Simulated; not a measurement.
## C₂S₄ (charge −1): geometry relaxation

C₂S₄, charge −1, multiplicity 2, computed with UKS PBE0-D4/def2-TZVPPD.

Figures and captions count atoms from 1; the log counts them from 0 in places.

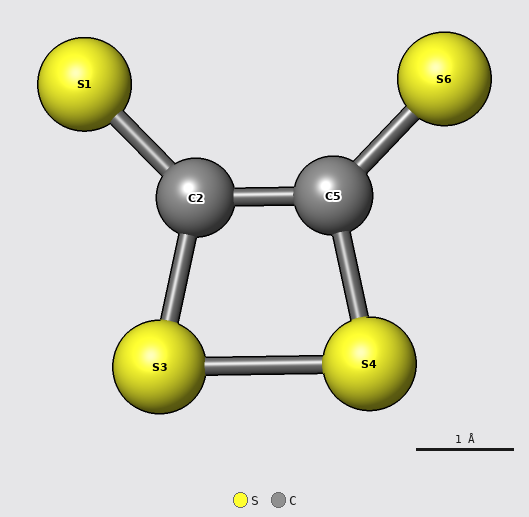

Figure 1. The starting structure (ball-and-stick view, seen on its broad side; atoms are numbered from 1 in the order of the input).

### Input file
```yaml
crystal:
  periodic: [false, false, false]
  atoms:
    - { symbol: S, position_ang: [-1.54741109, -1.74003684, -0.43748004] }
    - { symbol: C, position_ang: [-0.63146125, -0.35854212, -0.2108004] }
    - { symbol: S, position_ang: [-1.21341956, 1.30928218, -0.58868338] }
    - { symbol: S, position_ang: [0.81211486, 1.68775543, 0.15843404] }
    - { symbol: C, position_ang: [0.69430369, -0.11082687, 0.27818123] }
    - { symbol: S, position_ang: [1.92647334, -1.09094178, 0.84388854] }
magnetization:
  spin_polarized: true
  initial_magnetization: 1
total_charge: -1
basis:
  gaussian: { orbitals: def2-TZVPPD.json }
hamiltonian:
  xc: pbe0
  dispersion: d4
relax:
  f_tol: 0.002
  max_steps: 150
```

Launch command:
```bash
dft run input.yaml --threads 4 --pin off --max-ram 10240MiB --backend cpu --events-out ev --progress --plain --runs-dir out
```

### Output
```
The last accepted step is kept in [file] (removed where the run ends without a failure and the disk answers)
Engine: dft, aarch64-unknown-linux-gnu
Functional definition: PBE0
  parameter a = 0.25
  parameter kappa = 0.804
  parameter beta = 0.06672455060314922
  exchange = (1 - a)*pbe_x(kappa = kappa, mu = beta*pi^2/3) + a*exact_x
  correlation = pbe_c(beta = beta)
1772 factors; their error is unknown
mean field evaluation 1: about -45399.2976 eV, gradient 1.8e1 eV
mean field evaluation 2: about -45379.0221 eV, gradient 5.7e1 eV
mean field evaluation 4: about -45401.1242 eV, gradient 6.3e0 eV
mean field evaluation 8: about -45401.3155 eV, gradient 1.7e-1 eV
mean field evaluation 16: about -45401.4303 eV, gradient 1.0e-3 eV
mean field -45401.43025279 eV, -1668.4717875953 hartree, gradient 5.2e-5 eV, S^2 0.759044; 0 other end points of the search recorded, 0 dependent functions left out
the calculation of the forces begins
reference -45401.43029912 eV, -1668.4717892978 hartree; 39, 38 occupied and 239, 240 virtual orbitals, 1772 factors
relax step   1: F+E_penalty+E_count = -45401.73060058 eV  Δ(F+E_penalty+E_count) = +0.000e0 eV  max|allowed force component| = 1.201e0 eV/Å  Δτ_max = 0.0000 Å  (42 SCF iters, accepted)
these checks for a lower state are left out or cut short: starts, cluster_reference, orbital_swaps, neighbouring_geometries, increment
1772 factors; their error is unknown
mean field -45401.50205257 eV, -1668.4744261886 hartree, gradient 1.5e-5 eV, S^2 0.759226; 0 other end points of the search recorded, 0 dependent functions left out
the calculation of the forces begins
reference -45401.50209863 eV, -1668.4744278814 hartree; 39, 38 occupied and 239, 240 virtual orbitals, 1772 factors
relax step   2: F+E_penalty+E_count = -45401.80384815 eV  Δ(F+E_penalty+E_count) = -7.325e-2 eV  max|allowed force component| = 5.306e-1 eV/Å  Δτ_max = 0.0292 Å  (44 SCF iters, accepted)
these checks for a lower state are left out or cut short: starts, cluster_reference, orbital_swaps, neighbouring_geometries, increment
1772 factors; their error is unknown
mean field evaluation 32: about -45401.5161 eV, gradient 1.8e-1 eV
mean field -45401.51622983 eV, -1668.4749471932 hartree, gradient 2.7e-5 eV, S^2 0.759312; 0 other end points of the search recorded, 0 dependent functions left out
the calculation of the forces begins
reference -45401.51627568 eV, -1668.4749488782 hartree; 39, 38 occupied and 239, 240 virtual orbitals, 1772 factors
relax step   3: F+E_penalty+E_count = -45401.81879820 eV  Δ(F+E_penalty+E_count) = -1.495e-2 eV  max|allowed force component| = 1.513e-1 eV/Å  Δτ_max = 0.0213 Å  (43 SCF iters, accepted)
these checks for a lower state are left out or cut short: starts, cluster_reference, orbital_swaps, neighbouring_geometries, increment
1772 factors; their error is unknown
mean field -45401.51665163 eV, -1668.4749626942 hartree, gradient 2.7e-5 eV, S^2 0.759219; 0 other end points of the search recorded, 0 dependent functions left out
the calculation of the forces begins
reference -45401.51669745 eV, -1668.4749643778 hartree; 39, 38 occupied and 239, 240 virtual orbitals, 1772 factors
relax step   4: F+E_penalty+E_count = -45401.81936441 eV  Δ(F+E_penalty+E_count) = -5.662e-4 eV  max|allowed force component| = 2.227e-2 eV/Å  Δτ_max = 0.0046 Å  (45 SCF iters, accepted)
these checks for a lower state are left out or cut short: starts, cluster_reference, orbital_swaps, neighbouring_geometries, increment
1772 factors; their error is unknown
mean field -45401.51674279 eV, -1668.4749660441 hartree, gradient 1.7e-5 eV, S^2 0.759240; 0 other end points of the search recorded, 0 dependent functions left out
the calculation of the forces begins
reference -45401.51678862 eV, -1668.4749677283 hartree; 39, 38 occupied and 239, 240 virtual orbitals, 1772 factors
relax step   5: F+E_penalty+E_count = -45401.81940834 eV  Δ(F+E_penalty+E_count) = -4.393e-5 eV  max|allowed force component| = 3.391e-3 eV/Å  Δτ_max = 0.0012 Å  (36 SCF iters, accepted)
these checks for a lower state are left out or cut short: starts, cluster_reference, orbital_swaps, neighbouring_geometries, increment
1772 factors; their error is unknown
mean field -45401.51674133 eV, -1668.4749659907 hartree, gradient 2.6e-5 eV, S^2 0.759240; 0 other end points of the search recorded, 0 dependent functions left out
the calculation of the forces begins
reference -45401.51678716 eV, -1668.4749676749 hartree; 39, 38 occupied and 239, 240 virtual orbitals, 1772 factors
relax step   6: F+E_penalty+E_count = -45401.81940863 eV  Δ(F+E_penalty+E_count) = -2.890e-7 eV  max|allowed force component| = 3.560e-4 eV/Å  Δτ_max = 0.0002 Å  (32 SCF iters, accepted)
1772 factors; their error is unknown
mean field evaluation 64: about -45401.3991 eV, gradient 9.4e-1 eV
```

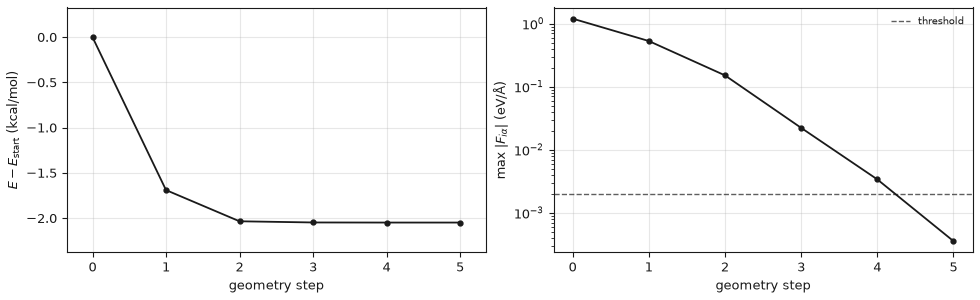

Figure 2. Progress of the relaxation, step by step (the first geometry is step 0 here and step 1 in the log).

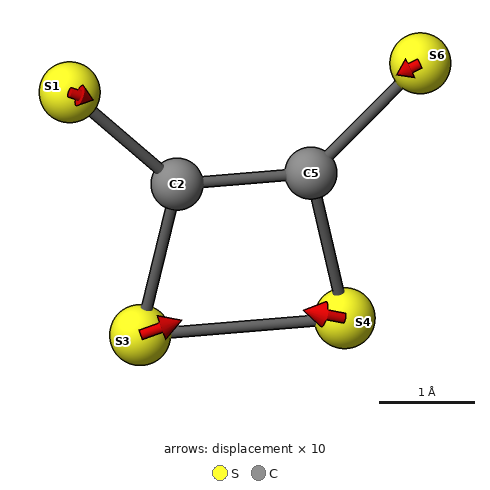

Figure 3. The starting structure with the displacements as red arrows, magnified 10 times (ball-and-stick view, seen at a tilt). The two geometries are laid on each other by the best rigid fit. Over 5 geometry steps the energy falls by 2.05 kcal/mol. Largest force component: 1.2 eV/Å at the start, 0.00036 eV/Å at the end. The largest moves after the best rigid fit, 0.048 Å, are those of S3 and S4. By element the largest moves are S 0.048 Å, C 0.007 Å. Among the contacts that change: S3–S4 2.192 → 2.100 Å, C2–S3 1.806 → 1.783 Å, C5–S6 1.673 → 1.652 Å, C2–C5 1.435 → 1.422 Å. (Atoms are counted from 1 in the order of the input.)

```
mean field -45401.51674133 eV, -1668.4749659907 hartree, gradient 2.6e-5 eV, S^2 0.759240; 1 other end points of the search recorded, 0 dependent functions left out
the calculation of the forces begins
reference -45401.51678716 eV, -1668.4749676749 hartree; 39, 38 occupied and 239, 240 virtual orbitals, 1772 factors
Total energy: -45401.81945446 eV, -1668.4860904928 hartree
Atom 0 at    -1.524599    -1.723696    -0.430232 Å, force     0.000030     0.000086     0.000039 eV/Å
Atom 1 at    -0.625778    -0.355560    -0.208909 Å, force    -0.000166    -0.000046     0.000356 eV/Å
Atom 2 at    -1.169371     1.303519    -0.571033 Å, force     0.000044    -0.000042    -0.000325 eV/Å
Atom 3 at     0.771727     1.666181     0.144708 Å, force    -0.000044     0.000040     0.000325 eV/Å
Atom 4 at     0.688118    -0.110055     0.275751 Å, force     0.000186    -0.000098    -0.000335 eV/Å
Atom 5 at     1.900504    -1.083699     0.833255 Å, force    -0.000050     0.000061    -0.000060 eV/Å
Dipole moment:    -0.089700     0.669908    -0.096170 e Å
```

### Trajectory as extended XYZ (Å, eV, eV/Å), 6 frames, from step=1 to step=6
```
6
Properties=species:S:1:pos:R:3:forces:R:3 step=1 energy=-45401.73060
S    -1.5474   -1.7400   -0.4375    0.4385   0.6091   0.1134
C    -0.6315   -0.3585   -0.2108    0.0747   0.0184   0.0269
S    -1.2134    1.3093   -0.5887    1.2009  -0.3072   0.4918
S     0.8121    1.6878    0.1584   -1.0621  -0.7300  -0.3429
C     0.6943   -0.1108    0.2782   -0.0759  -0.0097  -0.0282
S     1.9265   -1.0909    0.8439   -0.5762   0.4194  -0.2610
6
Properties=species:S:1:pos:R:3:forces:R:3 step=2 energy=-45401.80385
S    -1.5363   -1.7293   -0.4342    0.2149   0.2745   0.0577
C    -0.6252   -0.3578   -0.2085   -0.1771  -0.0252  -0.0658
S    -1.1865    1.3060   -0.5780    0.5306  -0.1430   0.2178
S     0.7873    1.6748    0.1500   -0.4673  -0.3295  -0.1500
C     0.6881   -0.1124    0.2760    0.1751   0.0405   0.0636
S     1.9131   -1.0848    0.8381   -0.2762   0.1827  -0.1233
6
Properties=species:S:1:pos:R:3:forces:R:3 step=3 energy=-45401.81880
S    -1.5276   -1.7222   -0.4315    0.0198   0.0021   0.0076
C    -0.6237   -0.3570   -0.2079   -0.1513  -0.0160  -0.0580
S    -1.1668    1.3037   -0.5702   -0.0691  -0.0236  -0.0241
S     0.7692    1.6655    0.1440    0.0719   0.0026   0.0271
C     0.6865   -0.1121    0.2753    0.1481   0.0402   0.0545
S     1.9030   -1.0812    0.8339   -0.0194  -0.0053  -0.0072
6
Properties=species:S:1:pos:R:3:forces:R:3 step=4 energy=-45401.81936
S    -1.5236   -1.7237   -0.4299   -0.0076  -0.0047  -0.0025
C    -0.6261   -0.3548   -0.2091    0.0223  -0.0117   0.0104
S    -1.1699    1.3028   -0.5711    0.0085   0.0208   0.0008
S     0.7724    1.6657    0.1449   -0.0135   0.0168  -0.0062
C     0.6882   -0.1092    0.2757   -0.0181  -0.0194  -0.0059
S     1.8995   -1.0841    0.8329    0.0085  -0.0017   0.0034
6
Properties=species:S:1:pos:R:3:forces:R:3 step=5 energy=-45401.81941
S    -1.5247   -1.7237   -0.4302   -0.0001  -0.0006   0.0001
C    -0.6258   -0.3556   -0.2089    0.0030   0.0020   0.0002
S    -1.1693    1.3035   -0.5712   -0.0004  -0.0010   0.0004
S     0.7716    1.6662    0.1449    0.0006  -0.0009  -0.0001
C     0.6882   -0.1101    0.2757   -0.0034   0.0010  -0.0006
S     1.9006   -1.0837    0.8332    0.0003  -0.0005   0.0001
6
Properties=species:S:1:pos:R:3:forces:R:3 step=6 energy=-45401.81941
S    -1.5246   -1.7237   -0.4302    0.0000   0.0001   0.0000
C    -0.6258   -0.3556   -0.2089   -0.0002   0.0000   0.0004
S    -1.1694    1.3035   -0.5710    0.0000   0.0000  -0.0003
S     0.7717    1.6662    0.1447    0.0000   0.0000   0.0003
C     0.6881   -0.1101    0.2758    0.0002  -0.0001  -0.0003
S     1.9005   -1.0837    0.8333   -0.0001   0.0001  -0.0001
```

### Results in brief

| quantity | value |
| --- | --- |
| outcome | converged |
| total energy | −45401.8195 eV |
| mean-field energy | −45401.5168 eV |
| ⟨S²⟩ | 0.759 |
| SCF solution under orbital rotations | stable |
| largest force (length of the vector) at the end | under 0.001 eV/Å |
| hardware | 4 threads of Arm Neoverse V2, 24 GiB of memory available, shared host |
| wall time | 1.8 min (CPU time 7.2 min) |
| peak memory | 1.4 GiB |
